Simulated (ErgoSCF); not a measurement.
# GeO (SMILES [O]=[Ge]), step by step

We compute a single-point energy (PBE/STO-3G), then the energy (PBE/cc-pVDZ), then the energy (PBE/cc-pVTZ) of GeO. 

The calculation is run with ErgoSCF 3.8.

13 further runs of the same task are left out: 5 that didn't finish, 8 set aside as unsound or not needed.

## (1) The molecule

GeO: 2 atoms, total charge 0, spin state singlet. As SMILES, `[O]=[Ge]`. The coordinates come from a PBE0-D4/def2-TZVP relaxation.

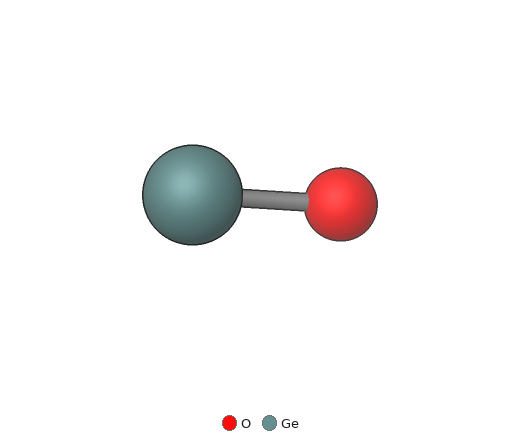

The structure, seen from a chosen angle (oxygen red, germanium teal).

## (2) A single-point energy at PBE/STO-3G (run 1)

Input file ergo.in:

```
set_nthreads(1)
molecule_inline
O      0.00000000     0.00000000    -0.04353929
Ge     0.00000000     0.00000000     3.02267363
EOF
scf.output_mulliken_pop = 1
tmpdir = "."
scf.use_diagonalization = 1
scf.max_number_of_iterations = 70
basis = "STO-3G"
scf.convergence_threshold = 1e-06
run "PBE"
```

The basis set STO-3G is read from a file made from the Basis Set Exchange's data (not shown).

The run is started by

```console
$ ergo ergo.in
```

The program printed (excerpt; [...] marks lines left out):

```text
[...]
INDF Weighted mixed functional:
[...]
INSC Energy   1 =      -2106.67118793567
[...]
INDE E_LUMO =          0.03559060284
[...]
INSC Energy  36 =      -2126.76667661512  ( diff     -0.000000000000909 )
[...]
RESC CONVERGED after  36 iterations.
RESC FINAL ENERGY:      -2126.76667661512
[...]
INSC SCF: dipole_moment_x [atomic units] =      -0.00000000
INSC SCF: dipole_moment_y [atomic units] =      -0.00000000
INSC SCF: dipole_moment_z [atomic units] =       0.18738005
[...]
```

Wall time 2.7 s (1 thread of Arm Neoverse V2, shared host); peak memory 0.26 GiB.

## (3) A single-point energy at PBE/cc-pVDZ (run 2)

Edit ergo.in of step 2 so:

```diff
@@ -9,3 +9,3 @@
 scf.max_number_of_iterations = 70
-basis = "STO-3G"
+basis = "cc-pVDZ"
 scf.convergence_threshold = 1e-06
```

The basis set cc-pVDZ is read from a file made from the Basis Set Exchange's data (not shown).

The run is started by

```console
$ ergo ergo.in
```

The program printed (excerpt; [...] marks lines left out):

```text
[...]
INDF Weighted mixed functional:
[...]
INSC Energy   1 =      -1330.08635541702
[...]
INDE E_LUMO =         -0.09517644861
[...]
INSC Energy  43 =      -2151.81407437991  ( diff      0.000000000000455 )
[...]
RESC CONVERGED after  43 iterations.
RESC FINAL ENERGY:      -2151.81407437991
[...]
INSC SCF: dipole_moment_x [atomic units] =      -0.00000000
INSC SCF: dipole_moment_y [atomic units] =       0.00000000
INSC SCF: dipole_moment_z [atomic units] =       1.03130674
[...]
```

It took 34 s on 1 thread of Arm Neoverse V2, shared host; peak memory 0.26 GiB.

## (4) A single-point energy at PBE/cc-pVTZ (run 3)

Edit ergo.in of step 3 so:

```diff
@@ -9,3 +9,3 @@
 scf.max_number_of_iterations = 70
-basis = "cc-pVDZ"
+basis = "cc-pVTZ"
 scf.convergence_threshold = 1e-06
```

The basis set cc-pVTZ is read from a file made from the Basis Set Exchange's data (not shown).

The run is started by

```console
$ ergo ergo.in
```

The program printed (excerpt; [...] marks lines left out):

```text
[...]
INDF Weighted mixed functional:
[...]
INSC Energy   1 =       -878.54642197774
[...]
INDE E_LUMO =         -0.10237657013
[...]
INSC Energy  37 =      -2151.91435799844  ( diff     -0.000000000003638 )
[...]
RESC CONVERGED after  37 iterations.
RESC FINAL ENERGY:      -2151.91435799844
[...]
INSC SCF: dipole_moment_x [atomic units] =      -0.00000000
INSC SCF: dipole_moment_y [atomic units] =      -0.00000000
INSC SCF: dipole_moment_z [atomic units] =       1.12867184
[...]
```

Run time: 2.2 min. Hardware: 1 thread of Arm Neoverse V2, shared host; peak memory 0.27 GiB.

## (5) Outcome

```
                         quantity           value
  run 1, PBE/STO-3G: total energy  -2126.76668 Eh
 run 1, PBE/STO-3G: dipole moment          0.48 D
 run 2, PBE/cc-pVDZ: total energy  -2151.81407 Eh
run 2, PBE/cc-pVDZ: dipole moment          2.62 D
 run 3, PBE/cc-pVTZ: total energy  -2151.91436 Eh
run 3, PBE/cc-pVTZ: dipole moment          2.87 D
```
